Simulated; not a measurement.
# Electron–phonon scattering in ScTaB4 (TaScB4, AlB2-type layers in turn)

Wanted: the electron–phonon coupling λ, α²F(ω) and the phonon-limited resistivity of ScTaB4 (TaScB4, AlB2-type layers in turn), on meshes from cheap to dear.

Program: an electronic-structure code. Level of theory: DFT PBE, scalar-relativistic, plane waves, PAW. Results are calculated unless marked as measured.

The structure was built from a prototype and need not be the compound's stable phase.

## Step 1: The structure

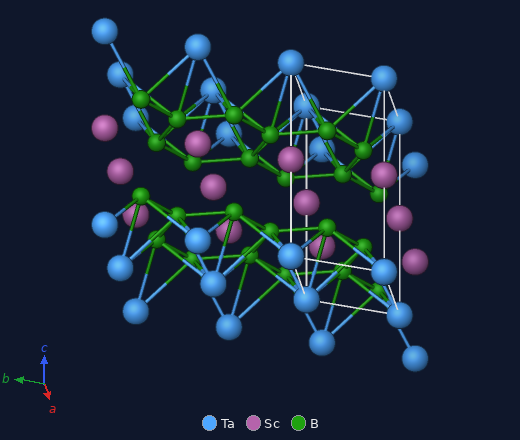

The starting structure, seen from a free direction (tantalum blue, scandium purple, boron green). 2×3×1 cells are drawn. Some periodic images of atoms are drawn too.

## Step 2: Relaxation

The structure is brought to rest under this functional.

Contents of input.yaml:

```yaml
crystal:
  lattice:
    - [3.125, 0.0, 0.0]
    - [-1.5625, 2.70633, 0.0]
    - [0.0, 0.0, 6.75]
  atoms:
    - { symbol: Ta, position: [0.0, 0.0, 0.0] }
    - { symbol: Sc, position: [0.0, 0.0, 0.5] }
    - { symbol: B, position: [0.33333333, 0.66666667, 0.25] }
    - { symbol: B, position: [0.66666667, 0.33333333, 0.25] }
    - { symbol: B, position: [0.33333333, 0.66666667, 0.75] }
    - { symbol: B, position: [0.66666667, 0.33333333, 0.75] }
kpoints:
  mp_grid: { grid: [9, 9, 4] }
hamiltonian:
  xc: pbe
scf:
  occupations: { method: gaussian, width: 0.1 }
output:
  forces: true
  stress: true
  eigenvalues: true
relax:
  adjacent_minimum: "off"
  f_tol: 0.005
  max_steps: 80
  cell: { stress_tol: 0.05 }
```

Command:

```
dft run input.yaml --threads 4 --pin off --max-ram 16384MiB --backend cpu --events-out ev --progress --plain --runs-dir out
```

Numbers of over 12 decimals in the logs are rounded to 6 here.

What it wrote:

```text
Engine: dft, aarch64-unknown-linux-gnu
Pseudopotentials: kind: paw
Pseudopotential: Ta, paw, valence charge 13, recommended cutoff 420 eV (normal), Ta.paw
Pseudopotential: Sc, paw, valence charge 11, recommended cutoff 420 eV (normal), Sc.paw
Pseudopotential: B, paw, valence charge 3, recommended cutoff 420 eV (normal), B.paw
Functional definition: PBE
  parameter kappa = 0.804
  parameter beta = 0.066725
  exchange = pbe_x(kappa = kappa, mu = beta*pi^2/3)
  correlation = pbe_c(beta = beta)
Crystal: 6 atoms, lattice volume = 57.087 Å³
Basis set: ecut = 420 eV, 1139 PW (Γ), exchange–correlation on 48×48×96 points (8 copies of the dense FFT grid, shifted against one another)
Bands: 24, of which v1, the nominal top of the filled ones, is band 18 counted from 1 (17 counted from 0)
Symmetry: 24 space group operations
Space group: P6/mmm (ITA 191), of the structure as read, at distance tolerance 3.9e-5 Å
k-points: 36 of 324
Non-local potential: Ta, projectors of the file, l = 0: 3, l = 1: 2, l = 2: 2, l = 3: 1
Non-local potential: Sc, projectors of the file, l = 0: 3, l = 1: 2, l = 2: 3, l = 3: 1
Non-local potential: B, projectors of the file, l = 0: 2, l = 1: 2, l = 2: 1
PAW form: soft (Blöchl's): semilocal exchange-correlation on the pseudo side does not see the compensation charge
PAW one-centre angular grid: Ta, 590 points (default); XC on 64 Gauss nodes
PAW one-centre angular grid: Sc, 590 points (default); XC on 64 Gauss nodes
PAW one-centre angular grid: B, 110 points (default); XC on 64 Gauss nodes
Initial density: superposition of atomic densities (neutral atoms: chi_scale 0, normalization atom), corrected by the library's trained network
Initial wavefunctions: pseudopotential atomic-orbital guess
Functional: x = pbe(κ = 0.804, μ = 0.219515), c = pbe(β = 0.066725)
SCF iter   1: F=—  HF=-12697.043797 eV  |F-HF|=—  |Δ(HF+E_count)|=         —  Δρ=9.97e-3  dr2=4.30e-1  ethr=1.77e-3  ⟨swp⟩=5.3  Hψ=3885  notcnv=0
preconditioner: auto → Resta (q_TF=auto, 2.527 Å⁻¹)  ε∞=7.7  [insulator: Δε(μ)=0.123 eV  Ē_g=8.461 eV  σ=0.100 eV  W_gap=0.61  n_scr=22 (ndim 8)  ℏωp=22.0 eV  f_vac=0.000  D(μ)=1.12/eV (n_scr^D=4)  ε∞_Penn≈7.7]
SCF iter   2: F=—  HF=-12697.002638 eV  |F-HF|=—  |Δ(HF+E_count)|=   4.12e-2  Δρ=4.70e-3  dr2=9.42e-2  ethr=1.20e-3  ⟨swp⟩=1.2  Hψ=1161  notcnv=0  defer=4
preconditioner: auto → Kerker (q_TF=auto, 2.527 Å⁻¹)  [metal: Δε(μ)=0.086 eV  Ē_g=8.496 eV  σ=0.100 eV  W_gap=0.45  n_scr=22 (ndim 8)  ℏωp=22.0 eV  f_vac=0.000  D(μ)=1.23/eV (n_scr^D=4)]
SCF iter   3: F=—  HF=-12696.990586 eV  |F-HF|=—  |Δ(HF+E_count)|=   1.21e-2  Δρ=5.15e-4  dr2=1.38e-4  ethr=2.62e-4  ⟨swp⟩=2.0  Hψ=1068  notcnv=0  defer=12
SCF iter   4: F=—  HF=-12696.990519 eV  |F-HF|=—  |Δ(HF+E_count)|=   6.69e-5  Δρ=8.49e-5  dr2=3.28e-6  ethr=3.84e-7  ⟨swp⟩=2.0  Hψ=1147  notcnv=0  defer=12
SCF iter   5: F=—  HF=-12696.990508 eV  |F-HF|=—  |Δ(HF+E_count)|=   1.09e-5  Δρ=1.95e-5  dr2=3.86e-7  ethr=9.10e-9  ⟨swp⟩=2.1  Hψ=1330  notcnv=0  defer=48
SCF iter   6: F=-12696.990508 eV  HF=-12696.990508 eV  |F-HF|=1.02e-8  |Δ(HF+E_count)|=   8.16e-8  Δρ=4.22e-6  dr2=1.83e-8  ethr=2.78e-10  ⟨swp⟩=9.1  Hψ=3587  notcnv=0
SCF 1 converged in 6 iterations: F = -12696.990508 eV  dr2 = 1.83e-8
  greatest PAW one-centre occupation: 0.999 electrons in one spin orbital (limit 2), on the Ta atom at site 0 (counted from 0), in its partial waves of l = 0
relax step   1: F+E_penalty+E_count = -12696.99050821 eV  Δ(F+E_penalty+E_count) = +0.000e0 eV  max|allowed force component| = 3.694e-1 eV/Å  Δτ_max = 0.0000 Å  P = -2.099 GPa  Ω = 57.087 Å³  (6 SCF iters, dr2 threshold 1.00e-7 eV, accepted)
Crystal: 6 atoms, lattice volume = 57.024 Å³
Basis set: ecut = 420 eV, 1115 PW (Γ), exchange–correlation on 48×48×96 points (8 copies of the dense FFT grid, shifted against one another)
Initial density: handed on by an earlier stage of this run
Initial wavefunctions: those handed on with the density
iter 1 solved again at ethr=8.83e-4 eV; its pass at ethr=3.10e-3 eV (dr2=3.18e-1 eV) is discarded
SCF iter   1: F=—  HF=-12697.086319 eV  |F-HF|=—  |Δ(HF+E_count)|=         —  Δρ=9.28e-3  dr2=3.18e-1  ethr=8.83e-4  ⟨swp⟩=1.0  Hψ=5105  notcnv=0
preconditioner: auto → Kerker (q_TF=auto, 2.527 Å⁻¹)  [metal: Δε(μ)=0.034 eV  Ē_g=8.588 eV  σ=0.100 eV  W_gap=0.19  n_scr=22 (ndim 8)  ℏωp=22.0 eV  f_vac=0.000  D(μ)=1.48/eV (n_scr^D=4)]
SCF iter   2: F=—  HF=-12697.058025 eV  |F-HF|=—  |Δ(HF+E_count)|=   2.83e-2  Δρ=4.61e-3  dr2=7.02e-2  ethr=8.83e-4  ⟨swp⟩=2.2  Hψ=1080  notcnv=0
SCF iter   3: F=—  HF=-12697.047787 eV  |F-HF|=—  |Δ(HF+E_count)|=   1.02e-2  Δρ=1.32e-3  dr2=4.42e-3  ethr=1.95e-4  ⟨swp⟩=1.3  Hψ=876  notcnv=0
SCF iter   4: F=—  HF=-12697.046863 eV  |F-HF|=—  |Δ(HF+E_count)|=   9.23e-4  Δρ=2.80e-4  dr2=5.46e-5  ethr=1.23e-5  ⟨swp⟩=2.2  Hψ=1108  notcnv=0
SCF iter   5: F=—  HF=-12697.046850 eV  |F-HF|=—  |Δ(HF+E_count)|=   1.36e-5  Δρ=6.24e-5  dr2=5.36e-6  ethr=1.52e-7  ⟨swp⟩=2.0  Hψ=1187  notcnv=0
SCF iter   6: F=-12697.046849 eV  HF=-12697.046849 eV  |F-HF|=7.32e-8  |Δ(HF+E_count)|=   5.11e-7  Δρ=1.07e-5  dr2=1.03e-7  ethr=1.67e-9  ⟨swp⟩=6.8  Hψ=3714  notcnv=0
the search or the solves at the SCF's close seem to have found levels that the self-consistency loop had missed (the run counts 1). By its estimate they hold under 1e-12 electrons; where the run keeps them, the occupations were computed again with them
SCF 2 converged in 6 iterations: F = -12697.046849 eV  dr2 = 1.03e-7
relax step   2: F+E_penalty+E_count = -12697.04684906 eV  Δ(F+E_penalty+E_count) = -5.634e-2 eV  max|allowed force component| = 6.921e-2 eV/Å  Δτ_max = 0.0466 Å  P = -0.033 GPa  Ω = 57.024 Å³  energy of the carried Pulay correction = +8.234e-5 eV  (6 SCF iters, dr2 threshold 6.00e-7 eV, accepted)
Crystal: 6 atoms, lattice volume = 56.976 Å³
iter 1 solved again at ethr=2.06e-5 eV; its pass at ethr=3.10e-3 eV (dr2=7.41e-3 eV) is discarded
SCF iter   1: F=—  HF=-12697.049314 eV  |F-HF|=—  |Δ(HF+E_count)|=         —  Δρ=1.40e-3  dr2=7.41e-3  ethr=2.06e-5  ⟨swp⟩=1.0  Hψ=3988  notcnv=0
preconditioner: auto → Kerker (q_TF=auto, 2.527 Å⁻¹)  [metal: Δε(μ)=0.038 eV  Ē_g=8.533 eV  σ=0.100 eV  W_gap=0.21  n_scr=22 (ndim 8)  ℏωp=22.0 eV  f_vac=0.000  D(μ)=1.80/eV (n_scr^D=10)]
SCF iter   2: F=—  HF=-12697.048683 eV  |F-HF|=—  |Δ(HF+E_count)|=   6.31e-4  Δρ=6.99e-4  dr2=1.55e-3  ethr=2.06e-5  ⟨swp⟩=1.1  Hψ=866  notcnv=0
SCF iter   3: F=—  HF=-12697.048454 eV  |F-HF|=—  |Δ(HF+E_count)|=   2.30e-4  Δρ=2.07e-4  dr2=1.15e-4  ethr=4.29e-6  ⟨swp⟩=1.2  Hψ=874  notcnv=0
SCF iter   4: F=—  HF=-12697.048416 eV  |F-HF|=—  |Δ(HF+E_count)|=   3.77e-5  Δρ=4.32e-5  dr2=1.13e-6  ethr=3.19e-7  ⟨swp⟩=2.1  Hψ=1052  notcnv=0
SCF iter   5: F=-12697.048416 eV  HF=-12697.048416 eV  |F-HF|=1.05e-7  |Δ(HF+E_count)|=   1.87e-7  Δρ=1.13e-5  dr2=1.36e-7  ethr=1.67e-9  ⟨swp⟩=5.8  Hψ=3547  notcnv=0
SCF 3 converged in 5 iterations: F = -12697.048416 eV  dr2 = 1.36e-7
relax step   3: F+E_penalty+E_count = -12697.04841580 eV  Δ(F+E_penalty+E_count) = -1.567e-3 eV  max|allowed force component| = 1.035e-4 eV/Å  Δτ_max = 0.0075 Å  P = -0.119 GPa  Ω = 56.976 Å³  energy of the carried Pulay correction = +1.441e-4 eV  (5 SCF iters, dr2 threshold 6.00e-7 eV, accepted)
[...]
relax step   4: F+E_penalty+E_count = -12697.04846711 eV  Δ(F+E_penalty+E_count) = -5.131e-5 eV  max|allowed force component| = 2.204e-3 eV/Å  Δτ_max = 0.0001 Å  P = +0.020 GPa  Ω = 56.943 Å³  energy of the carried Pulay correction = +1.871e-4 eV  (4 SCF iters, dr2 threshold 4.38e-8 eV, accepted)
[...]
relax step   5: F+E_penalty+E_count = -12697.04846376 eV  Δ(F+E_penalty+E_count) = +3.351e-6 eV  max|allowed force component| = 3.110e-5 eV/Å  Δτ_max = 0.0002 Å  P = -0.000 GPa  Ω = 56.948 Å³  energy of the carried Pulay correction = +1.812e-4 eV  (3 SCF iters, dr2 threshold 9.68e-9 eV, accepted)
Initial wavefunctions: pseudopotential atomic-orbital guess (no wavefunctions were taken with the density)
iter 1 solved again at ethr=3.60e-8 eV; its pass at ethr=3.10e-3 eV (dr2=1.30e-5 eV) is discarded
SCF iter   1: F=—  HF=-12697.048451 eV  |F-HF|=—  |Δ(HF+E_count)|=         —  Δρ=1.08e-4  dr2=2.95e-7  ethr=3.60e-8  ⟨swp⟩=3.5  Hψ=6090  notcnv=0
preconditioner: auto → Kerker (q_TF=auto, 2.528 Å⁻¹)  [metal: Δε(μ)=0.028 eV  Ē_g=8.542 eV  σ=0.100 eV  W_gap=0.15  n_scr=22 (ndim 8)  ℏωp=22.0 eV  f_vac=0.000  D(μ)=1.81/eV (n_scr^D=10)]
SCF iter   2: F=—  HF=-12697.048446 eV  |F-HF|=—  |Δ(HF+E_count)|=   4.81e-6  Δρ=5.59e-5  dr2=8.31e-8  ethr=8.19e-10  ⟨swp⟩=2.4  Hψ=1300  notcnv=0
SCF iter   3: F=—  HF=-12697.048450 eV  |F-HF|=—  |Δ(HF+E_count)|=   3.19e-6  Δρ=1.38e-6  dr2=2.44e-10  ethr=2.31e-10  ⟨swp⟩=2.0  Hψ=1217  notcnv=0
SCF iter   4: F=-12697.048450 eV  HF=-12697.048450 eV  |F-HF|=3.64e-12  |Δ(HF+E_count)|=   1.06e-9  Δρ=2.00e-7  dr2=1.19e-11  ethr=1.00e-12  ⟨swp⟩=5.4  Hψ=3361  notcnv=0
SCF 6 converged in 4 iterations: F = -12697.048450 eV  dr2 = 1.19e-11
relax step   6: F+E_penalty+E_count = -12697.04844969 eV  Δ(F+E_penalty+E_count) = +1.407e-5 eV  max|allowed force component| = 1.021e-4 eV/Å  Δτ_max = 0.0000 Å  P = +0.002 GPa  Ω = 56.948 Å³  stress off target by 3.32e-2 GPa  SCF on the basis re-selected at this cell (its energy is not comparable with the rows above)  (4 SCF iters)
basis re-selected at this cell: Δ(F+E_penalty+E_count) = +1.407e-5 eV, ΔP = +0.002 GPa vs the last step (what re-selecting the basis moved, of the pressure what is left beyond the Pulay correction that the steps carried, after the strain that the cell walked since its last selection, with what the two solves' SCF thresholds leave and, on support functions, any second-order correction that the steps lacked; it is no m [...]
SCF converged after 4 iterations
Free energy (F): -12697.048450 eV
Harris-Foulkes:  -12697.048450 eV  (|F-HF|=3.64e-12)
Internal energy: -12697.039393 eV  (E = F + TS)
E sigma→0 (E₀):  -12697.043921 eV
Entropy (-TS):   -0.009057 eV (-1.509 meV/atom)
Fermi energy:    15.969696 eV
--- Per-component energies (eV) ---
  E_band       = -149.050755
  E_kinetic    = 832.615360
  E_local      = -1320.504979  (includes V_loc(G=0)·N_el)
  E_nonlocal   = 140.818393
  E_hartree    = 466.289684
  E_xc         = -457.140197
  E_vxc        = -493.667733  (∫ρ·V_xc dr)
  E_paw        = -9667.156883  (= ΣΔE_a)
  E_vpaw       = -240.891378  (= ΣTr[D̂ρ^β])
  E_aug_tail   = 0.000154  (compensation charges beyond the density's cutoff)
  E_ewald      = -2691.960926
  E_smearing   = -0.009057  (= −TS)
  E_closure    = 0.000000  (closes the sum)
  Σ components = -12697.048450   (vs F -12697.048450, Δ=0.00e0)
--- Forces (eV/Å), atoms counted from 1 ---
  atom   1  Ta     0.00000000     0.00000000     0.00000000
  atom   2  Sc     0.00000000    -0.00000000     0.00000000
  atom   3  B     -0.00000000     0.00000000    -0.00010209
  atom   4  B      0.00000000    -0.00000000    -0.00010209
  atom   5  B     -0.00000000     0.00000000     0.00010209
  atom   6  B      0.00000000    -0.00000000     0.00010209
  max |Σ_I F_I| component: 5.55e-17 eV/Å
--- Stress (GPa, compression-positive) ---
       -0.013854      -0.000000       0.000000
       -0.000000      -0.013854      -0.000000
        0.000000      -0.000000       0.033200
  P = ⅓ Tr σ = 0.0018 GPa (0.018 kbar)
--- Band table (eV; the first three rows and the last of 36) ---
  k-point 0: bands = [... 14 lower, 13.2079, 14.9080, 14.9080, 15.7267, 15.7267, 16.8246, 16.8246, 17.8801, ... 2 higher]
  k-point 1: bands = [... 14 lower, 14.5035, 14.5783, 14.5783, 15.8608, 15.8608, 17.3858, 17.3858, 17.4302, ... 2 higher]
  k-point 2: bands = [... 14 lower, 14.2982, 14.2982, 15.3372, 16.0333, 16.0333, 16.8004, 17.9677, 17.9677, ... 2 higher]
  k-point 35: bands = [... 14 lower, 12.7234, 12.7234, 13.2184, 13.2184, 18.4843, 18.9982, 18.9982, 19.5913, ... 2 higher]
--- Relaxed structure (5 steps of the walk, 5 accepted, 1 SCFs on fresh bases) ---
  F+E_penalty+E_count = -12697.04844969 eV   max|allowed force component| = 1.021e-4 eV/Å   (the final SCF, on the basis selected at the relaxed cell)
  cell:  # Å, volume = 56.9479 Å³
    - [3.093959, 0, -4.48357368126656e-19]
    - [-1.546979, 2.679447, 2.2417868406332625e-19]
    - [-9.684518054424041e-19, 0, 6.869388]
  atoms:
    - { symbol: Ta, position: [0, 0, 1.499143744671315e-19] }
    - { symbol: Sc, position: [0, 0, 0.500000] }
    - { symbol: B, position: [0.333333, 0.666667, 0.244223] }
    - { symbol: B, position: [0.666667, 0.333333, 0.244223] }
    - { symbol: B, position: [0.333333, 0.666667, 0.755777] }
    - { symbol: B, position: [0.666667, 0.333333, 0.755777] }
```

Elapsed: 5.2 s, on 4 threads of Arm Neoverse V1, shared host; peak memory 0.42 GiB.

Step by step:

| step | energy less that of the first step (eV) | largest force component (eV/Å) | pressure (GPa) | volume (Å³) |
| --- | --- | --- | --- | --- |
| 1 | 0.0000 | 0.3694 | -2.10 | 57.09 |
| 2 | -0.0563 | 0.0692 | -0.03 | 57.02 |
| 3 | -0.0579 | 0.0001 | -0.12 | 56.98 |
| 4 | -0.0580 | 0.0022 | 0.02 | 56.94 |
| 5 | -0.0580 | 0.0000 | 0.00 | 56.95 |
| 6* | -0.0579 | 0.0001 | 0.00 | 56.95 |

Relaxation steps marked * repeat the geometry before them on a plane-wave basis chosen anew for their cell, so energy and pressure can jump there.

The run keeps the 24 symmetry operations that it works with, so distortions that break them were not tested.

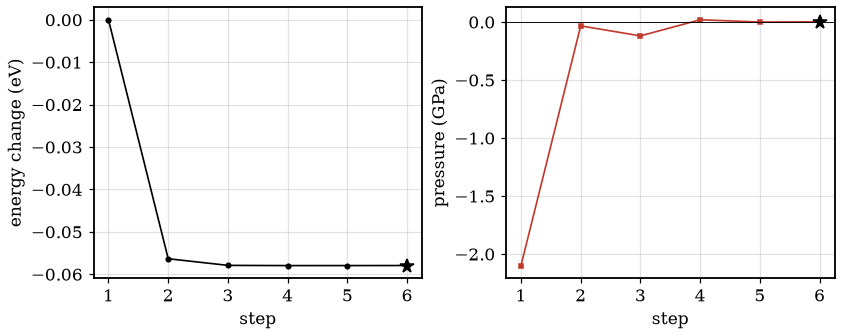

Energy and pressure along the relaxation. Stars mark steps on a basis chosen anew.

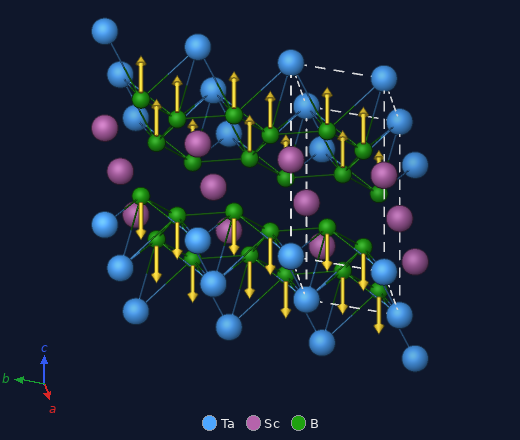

Displacements in the relaxation, exaggerated, measured against the changing cell; the longest in the cell stands for 0.04 Å. 2×3×1 cells are drawn. Some periodic images of atoms are drawn too.

| conventional cell, symmetrised | before | after | change |
| --- | --- | --- | --- |
| a (Å) | 3.125 | 3.094 | -1.0 % |
| b (Å) | 3.125 | 3.094 | -1.0 % |
| c (Å) | 6.750 | 6.869 | +1.8 % |
| volume (Å³/atom) | 9.51 | 9.49 | -0.2 % |

The atoms that moved most (Å, as changes of fractional coordinates times the final cell):

| atom | dx | dy | dz | length |
| --- | --- | --- | --- | --- |
| B6 | 0.000 | 0.000 | 0.040 | 0.040 |
| B5 | 0.000 | 0.000 | 0.040 | 0.040 |
| B4 | 0.000 | 0.000 | -0.040 | 0.040 |
| B3 | 0.000 | 0.000 | -0.040 | 0.040 |

This step gave:

```yaml
pressure: 0.001831 GPa
volume_per_atom: 9.491 Å³
metallic_on_mesh: yes
gap_on_the_k_mesh: 0 eV
```

The largest force is now 1.0e-4 eV/Å and the largest stress component 0.033 GPa.

## Step 3: Relaxing tightly for phonons

Phonons are second derivatives about the minimum, so the remaining forces must be small: the thresholds are tightened.

Contents of input.yaml:

```yaml
crystal:
  lattice:
    - [3.0939588335, 0.0, 0.0]
    - [-1.5469794168, 2.6794469481, 0.0]
    - [0.0, 0.0, 6.8693879069]
  atoms:
    - { symbol: Ta, position: [0.0, 0.0, 0.0] }
    - { symbol: Sc, position: [0.0, 0.0, 0.5] }
    - { symbol: B, position: [0.3333333333, 0.6666666667, 0.2442228866] }
    - { symbol: B, position: [0.6666666667, 0.3333333333, 0.2442228866] }
    - { symbol: B, position: [0.3333333333, 0.6666666667, 0.7557771134] }
    - { symbol: B, position: [0.6666666667, 0.3333333333, 0.7557771134] }
kpoints:
  mp_grid: { grid: [12, 12, 4] }
hamiltonian:
  xc: pbe
scf:
  occupations: { method: methfessel_paxton, width: 0.2 }
output:
  forces: true
  stress: true
  eigenvalues: true
relax:
  adjacent_minimum: "off"
  f_tol: 0.001
  max_steps: 60
  cell: { stress_tol: 0.01 }
```

What it wrote:

```text
[the first part of the log is left out]
  E_closure    = -0.000000  (closes the sum)
  Σ components = -12697.054948   (vs F -12697.054948, Δ=0.00e0)
--- Forces (eV/Å), atoms counted from 1 ---
  atom   1  Ta     0.00000000    -0.00000000     0.00000000
  atom   2  Sc    -0.00000000    -0.00000000     0.00000000
  atom   3  B     -0.00000000    -0.00000000    -0.00005797
  atom   4  B      0.00000000     0.00000000    -0.00005797
  atom   5  B      0.00000000    -0.00000000     0.00005797
[...]
--- Relaxed structure (5 steps of the walk, 5 accepted, 1 SCFs on fresh bases) ---
[...]
cell:  # Å, volume = 56.9318 Å³
    - [3.090181, 2.8832366864878404e-11, 0.0]
    - [-1.545091, 2.676175, 0.0]
    - [0.0, 0.0, 6.884249]
  atoms:
    - { symbol: Ta, position: [0, 0, 0] }
    - { symbol: Sc, position: [0, 0, 0.500000] }
    - { symbol: B, position: [0.333333, 0.666667, 0.244662] }
    - { symbol: B, position: [0.666667, 0.333333, 0.244662] }
    - { symbol: B, position: [0.333333, 0.666667, 0.755338] }
    - { symbol: B, position: [0.666667, 0.333333, 0.755338] }
[key lines of the parts left out:]
P = ⅓ Tr σ = 0.0014 GPa (0.014 kbar)
```

Run time: 7.6 s. Hardware: 4 threads; peak memory 0.44 GiB.

Step by step:

| step | energy less that of the first step (eV) | largest force component (eV/Å) | pressure (GPa) | volume (Å³) |
| --- | --- | --- | --- | --- |
| 1 | 0.0000 | 0.0342 | -0.08 | 56.95 |
| 2 | -0.0005 | 0.0144 | -0.24 | 56.99 |
| 3 | -0.0007 | 0.0021 | -0.03 | 56.94 |
| 4 | -0.0007 | 0.0003 | -0.01 | 56.93 |
| 5 | -0.0007 | 0.0001 | 0.00 | 56.93 |
| 6 | -0.0007 | 0.0001 | 0.00 | 56.93 |

The log counts 1 steps on a newly chosen plane-wave basis, not all of them marked here; energy and pressure can jump at such steps.

| conventional cell, symmetrised | before | after | change |
| --- | --- | --- | --- |
| a (Å) | 3.094 | 3.090 | -0.1 % |
| b (Å) | 3.094 | 3.090 | -0.1 % |
| c (Å) | 6.869 | 6.884 | +0.2 % |
| volume (Å³/atom) | 9.49 | 9.49 | -0.0 % |

Final coordinates:

```cif
data_structure
_symmetry_space_group_name_H-M 'P 1'
_symmetry_Int_Tables_number 1
_cell_length_a 3.0902
_cell_length_b 3.0902
_cell_length_c 6.8842
_cell_angle_alpha 90.000
_cell_angle_beta 90.000
_cell_angle_gamma 120.000
_cell_volume 56.93
loop_
_atom_site_label
_atom_site_type_symbol
_atom_site_fract_x
_atom_site_fract_y
_atom_site_fract_z
_atom_site_occupancy
Ta1 Ta 0.00000 0.00000 0.00000 1
Sc2 Sc 0.00000 0.00000 0.50000 1
B3 B 0.33333 0.66667 0.24466 1
B4 B 0.66667 0.33333 0.24466 1
B5 B 0.33333 0.66667 0.75534 1
B6 B 0.66667 0.33333 0.75534 1
```

This step gave:

```
pressure        : 0.001380 GPa
volume per atom : 9.489 Å³
```

The largest force is now 5.8e-5 eV/Å and the largest stress component 0.0042 GPa, small enough for phonons.

[end of part 1 of 4]

[Logs are printed without paths, hosts, clocks, repeated set-up lines and the standing remarks that a program may print on its own settings, such as how far it seeks lower states.]

[Hosts, paths, dates, database ids (printed as entryN), source tags and the programs' standing remarks are cut or masked in the printed files.]
